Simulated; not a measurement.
## NdC: geometry relaxation (part 1 of 2)

System: NdC (P-6m2, 4 atoms in the cell).
Method: DFT PBE+U, scalar-relativistic, plane waves, PAW, Ueff = 6 eV on Nd f.

The structure was built on a prototype by a generator; it need not be a known phase. The run did not end well. Figures and captions count atoms from 1; the log counts them from 0 in places.

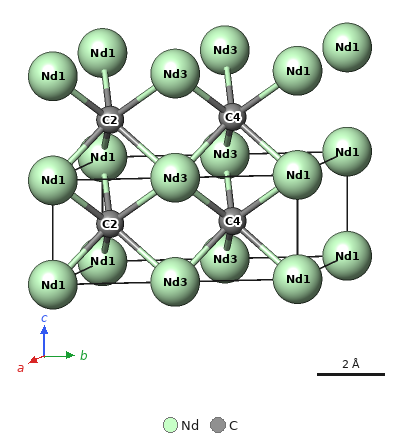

The structure as given in the input (ball-and-stick view of the cell of the calculation, repeated 1 × 1 × 2, seen slightly off an axis; atoms are numbered from 1 in the order of the input). An atom can appear more than once, as a periodic image.

**Input file**
```yaml
crystal:
  lattice:
    - [3.6781168637, 0.0, 0.0]
    - [-3.6781168637, 6.3706852842, 0.0]
    - [0.0, 0.0, 3.1823875076]
  atoms:
    - { symbol: Nd, position: [1.0, 1.0, 0.0], spin: 3.26 }
    - { symbol: C, position: [0.6666666667, 0.1666666667, 0.5] }
    - { symbol: Nd, position: [1.0, 0.5, 0.0], spin: -3.26 }
    - { symbol: C, position: [0.6666666667, 0.6666666667, 0.5] }
basis:
  ecutwfc: 420
  ecutrho_ratio: 4
kpoints:
  mp_grid: { grid: [10, 5, 8] }
hamiltonian:
  xc: pbe
  hubbard: { sites: [{ species: Nd, l: f, u_eff: 6.0 }] }
scf:
  occupations: { method: gaussian, width: 0.05 }
  lower_state_search: "off"
output:
  forces: true
  stress: true
  eigenvalues: true
  populations: true
magnetization:
  spin_polarized: true
relax:
  f_tol: 0.01
  max_steps: 40
  cell: { stress_tol: 0.1, fix: [volume] }
checkpoint:
  read: start.run
  write: ck
  compress: false
  write_wavefunctions: false
  write_every: 100000
```

Launched with:
```bash
dft run input.yaml --threads 2 --pin off --max-ram 2662MiB --backend cpu --events-out ev --progress --plain --runs-dir out
```

**Output**
```
Warning: checkpoint.read: spin seed differs: saved d5dbb5b28489…, current a456c8cba4ba…; the loaded state replaces the seed-built initial guess (but the starting_ns of a DFT+U solve that opens without the state's occupation matrices), so the run may converge into the producing seed's basin, or, where the symmetry group that follows from this deck's starting moments and starting_ns does not hold the saved magnetisation, lose that magnetisation at its first build. Where atoms have moved since the state was saved, this difference can also decide whether moments are moved with them. A self-consistent run of this deck without the state starts from its starting moments and, under a DFT+U term, its starting_ns
checkpoint.read: the saved state is not known to keep all of this run's symmetry; the run is made under 2 of its 4 symmetry operations, on 126 k-points of its mesh in the place of 90
Nd: projections on atomic orbitals take those of the free atom [Kr 4d10] 4f4 5s2 5p6 5d0 6s2, of charge +0.00 (hamiltonian.pseudopotentials.projection_atoms); the dataset's partial waves leave at most 1.1e-3 of an orbital's norm unspanned inside its sphere
C: projections on atomic orbitals take those of the free atom [He] 2s2 2p2, of charge +0.00 (hamiltonian.pseudopotentials.projection_atoms); the dataset's partial waves leave at most 3.7e-9 of an orbital's norm unspanned inside its sphere
band count auto-derived: 34 (N_el = 36.0; filled up to band 18; 26 by the electrons, moments and atoms)
Engine: dft, aarch64-unknown-linux-gnu
Pseudopotentials: kind: paw
Pseudopotential: Nd, paw, valence charge 14, recommended cutoff 420 eV (normal), Nd.paw
Pseudopotential: C, paw, valence charge 4, recommended cutoff 420 eV (normal), C.paw
Functional definition: PBE
  parameter kappa = 0.804
  parameter beta = 0.06672455060314922
  exchange = pbe_x(kappa = kappa, mu = beta*pi^2/3)
  correlation = pbe_c(beta = beta)
Crystal: 4 atoms, lattice volume = 74.570 Å³
Basis set: ecut = 420 eV, 1483 PW (Γ), exchange–correlation on 50×100×48 points (8 copies of the dense FFT grid, shifted against one another)
Bands: 34, of which v1, the nominal top of the filled ones, is band 18 counted from 1 (17 counted from 0)
Symmetry: 2 space group operations
k-points: 126 of 400 (time reversal used)
Non-local potential: Nd, projectors of the file, l = 0: 3, l = 1: 2, l = 2: 2, l = 3: 3
Non-local potential: C, projectors of the file, l = 0: 2, l = 1: 2, l = 2: 1
PAW form: soft (Blöchl's): semilocal exchange-correlation on the pseudo side does not see the compensation charge
PAW one-centre angular grid: Nd, 590 points (default); XC on 64 Gauss nodes
PAW one-centre angular grid: C, 110 points (default); XC on 64 Gauss nodes
Initial density: read from a saved state, or passed on in memory by an earlier SCF of this step, an earlier step, the calling program or the single point that the run made first
Stability of the state it starts from, as read at its close in the collinear treatment: not read negative (Ritz values of 1 − χ₀K, real part plus size of imaginary part, from 0.026 to 0.035, by its mixing steps under the symmetry group of the SCF that read it); nothing settles its magnetic order
Starting moments: Σ|m| = 6.52 μB on 2 of 4 sites; this step starts from the density that it was given
Initial wavefunctions: pseudopotential atomic-orbital guess
Functional: x = pbe(κ = 0.804, μ = 0.2195149727645171), c = pbe(β = 0.06672455060314922)
iter 1 solved again at ethr=4.72e-9 eV; its pass at ethr=3.10e-3 eV (dr2=1.70e-6 eV) is discarded
SCF iter   1: F=—  HF=-15159.668967 eV  |F-HF|=—  |Δ(HF+E_count)|=         —  Δρ=9.15e-6 (↑9.15e-6 ↓6.41e-6)  dr2=6.29e-8  dr2_m=3.37e-8  M=-0.000 μB ∫|m|=6.332 μB  β_m=0.30  ethr=4.72e-9  ⟨swp⟩=4.1  Hψ=61352  notcnv=0
preconditioner: auto → Kerker (q_TF=auto, 2.416 Å⁻¹)  [metal: Δε(μ)=0.023 eV  Ē_g=12.311 eV  σ=0.050 eV  W_gap=0.25  n_scr=16 (ndim 8)  ℏωp=24.3 eV  f_vac=0.000  D(μ)=3.83/eV (n_scr^D=38)]
spin=Collinear: Kerker preconditioning applied to the charge; magnetization (m = ρ↑ − ρ↓) channel mixes plain (no charge-response kernel on spin).
SCF iter   2: F=-15159.668967 eV  HF=-15159.668967 eV  |F-HF|=9.15e-8  |Δ(HF+E_count)|=   7.79e-8  Δρ=6.66e-6 (↑6.54e-6 ↓6.66e-6)  dr2=1.43e-8  dr2_m=2.62e-8  M=0.000 μB ∫|m|=6.332 μB  ethr=1.75e-10  ⟨swp⟩=7.0  Hψ=29765  notcnv=0
SCF 1 converged in 2 iterations: F = -15159.668967 eV  dr2 = 1.43e-8
  greatest PAW one-centre occupation: 0.989 electrons in one spin orbital (limit 2), on the Nd atom at site 2 (counted from 0), in its partial waves of l = 0
relax step   1: F+E_penalty+E_count = -15159.66896740 eV  Δ(F+E_penalty+E_count) = +0.000e0 eV  max|allowed force component| = 1.466e-2 eV/Å  Δτ_max = 0.0000 Å  P = +0.180 GPa  Ω = 74.570 Å³  fix = [volume]  reactions: volume +0.180 GPa  (2 SCF iters, dr2 threshold 1.00e-7 eV, accepted)
Basis set: ecut = 420 eV, 1449 PW (Γ), exchange–correlation on 50×100×48 points (8 copies of the dense FFT grid, shifted against one another)
Initial density: handed on by an earlier stage of this run
Initial wavefunctions: those handed on with the density
iter 1 solved again at ethr=4.29e-5 eV; its pass at ethr=3.10e-3 eV (dr2=1.55e-2 eV) is discarded
SCF iter   1: F=—  HF=-15159.668543 eV  |F-HF|=—  |Δ(HF+E_count)|=         —  Δρ=4.07e-3 (↑4.07e-3 ↓4.07e-3)  dr2=1.57e-2  dr2_m=6.03e-3  M=0.000 μB ∫|m|=6.357 μB  β_m=0.30  ethr=4.29e-5  ⟨swp⟩=3.7  Hψ=46030  notcnv=0  defer=4
preconditioner: auto → Kerker (q_TF=auto, 2.416 Å⁻¹)  [metal: Δε(μ)=0.006 eV  Ē_g=12.322 eV  σ=0.050 eV  W_gap=0.06  n_scr=16 (ndim 8)  ℏωp=24.3 eV  f_vac=0.000  D(μ)=4.48/eV (n_scr^D=46)]
spin=Collinear: Kerker preconditioning applied to the charge; magnetization (m = ρ↑ − ρ↓) channel mixes plain (no charge-response kernel on spin).
SCF iter   2: F=—  HF=-15159.668703 eV  |F-HF|=—  |Δ(HF+E_count)|=   1.60e-4  Δρ=2.92e-3 (↑2.92e-3 ↓2.92e-3)  dr2=8.70e-3  dr2_m=3.12e-3  M=0.000 μB ∫|m|=6.357 μB  β_m=0.65  ethr=4.29e-5  ⟨swp⟩=1.0  Hψ=8572  notcnv=0
SCF iter   3: F=—  HF=-15159.668439 eV  |F-HF|=—  |Δ(HF+E_count)|=   2.64e-4  Δρ=2.35e-4 (↑2.35e-4 ↓2.34e-4)  dr2=1.30e-4  dr2_m=3.08e-6  M=0.000 μB ∫|m|=6.360 μB  β_m=0.79  ethr=2.42e-5  ⟨swp⟩=2.3  Hψ=12150  notcnv=0
SCF iter   4: F=—  HF=-15159.668448 eV  |F-HF|=—  |Δ(HF+E_count)|=   9.00e-6  Δρ=1.11e-4 (↑1.10e-4 ↓1.11e-4)  dr2=3.13e-5  dr2_m=1.38e-6  M=0.000 μB ∫|m|=6.360 μB  β_m=0.85  ethr=3.60e-7  ⟨swp⟩=2.2  Hψ=12679  notcnv=0
SCF iter   5: F=—  HF=-15159.668456 eV  |F-HF|=—  |Δ(HF+E_count)|=   7.98e-6  Δρ=3.37e-5 (↑3.37e-5 ↓3.31e-5)  dr2=2.45e-6  dr2_m=2.46e-7  M=0.000 μB ∫|m|=6.360 μB  β_m=0.93  ethr=8.70e-8  ⟨swp⟩=2.3  Hψ=12540  notcnv=0
SCF iter   6: F=—  HF=-15159.668463 eV  |F-HF|=—  |Δ(HF+E_count)|=   6.39e-6  Δρ=2.19e-5 (↑2.14e-5 ↓2.19e-5)  dr2=7.25e-7  dr2_m=1.10e-7  M=0.000 μB ∫|m|=6.360 μB  β_m=0.96  ethr=1.11e-9  ⟨swp⟩=9.7  Hψ=54053  notcnv=0
SCF iter   7: F=—  HF=-15159.668467 eV  |F-HF|=—  |Δ(HF+E_count)|=   3.90e-6  Δρ=1.69e-5 (↑1.66e-5 ↓1.69e-5)  dr2=6.98e-7  dr2_m=6.34e-8  M=0.000 μB ∫|m|=6.360 μB  β_m=0.98  ethr=1.11e-9  ⟨swp⟩=6.3  Hψ=36657  notcnv=0
SCF iter   8: F=—  HF=-15159.668469 eV  |F-HF|=—  |Δ(HF+E_count)|=   2.35e-6  Δρ=1.80e-5 (↑1.80e-5 ↓1.46e-5)  dr2=1.82e-6  dr2_m=1.56e-8  M=0.000 μB ∫|m|=6.360 μB  β_m=0.99  ethr=1.94e-9  ⟨swp⟩=2.0  Hψ=12944  notcnv=0
SCF iter   9: F=—  HF=-15159.668469 eV  |F-HF|=—  |Δ(HF+E_count)|=   5.11e-7  Δρ=1.01e-5 (↑7.32e-6 ↓1.01e-5)  dr2=4.66e-7  dr2_m=6.26e-9  M=0.000 μB ∫|m|=6.360 μB  β_m=1.00  ethr=1.94e-9  ⟨swp⟩=2.0  Hψ=11084  notcnv=0
SCF iter  10: F=-15159.668470 eV  HF=-15159.668470 eV  |F-HF|=1.13e-7  |Δ(HF+E_count)|=   4.75e-7  Δρ=3.66e-6 (↑3.18e-6 ↓3.66e-6)  dr2=1.67e-8  dr2_m=3.23e-9  M=0.000 μB ∫|m|=6.360 μB  ethr=1.11e-9  ⟨swp⟩=5.1  Hψ=31240  notcnv=0
SCF 2 converged in 10 iterations: F = -15159.668470 eV  dr2 = 1.67e-8
  greatest PAW one-centre occupation: 0.989 electrons in one spin orbital (limit 2), on the Nd atom at site 0 (counted from 0), in its partial waves of l = 0
relax step   2: F+E_penalty+E_count = -15159.66847001 eV  Δ(F+E_penalty+E_count) = +4.974e-4 eV  max|allowed force component| = 1.605e-2 eV/Å  Δτ_max = 0.0017 Å  P = +0.572 GPa  Ω = 74.570 Å³  energy of the carried Pulay correction = -3.590e-17 eV  fix = [volume]  (10 SCF iters, dr2 threshold 4.00e-7 eV, rejected (line search))
Basis set: ecut = 420 eV, 1455 PW (Γ), exchange–correlation on 50×100×48 points (8 copies of the dense FFT grid, shifted against one another)
iter 1 solved again at ethr=1.62e-5 eV; its pass at ethr=3.10e-3 eV (dr2=5.85e-3 eV) is discarded
```

Run time: the PBE+U fixed-volume relaxation behind this (4 atoms in its input) was stopped at its time limit after 4 min of wall time on 2 threads of Arm Neoverse N1, with a peak memory of 0.88 GiB. The host was shared, and the program was a development build.
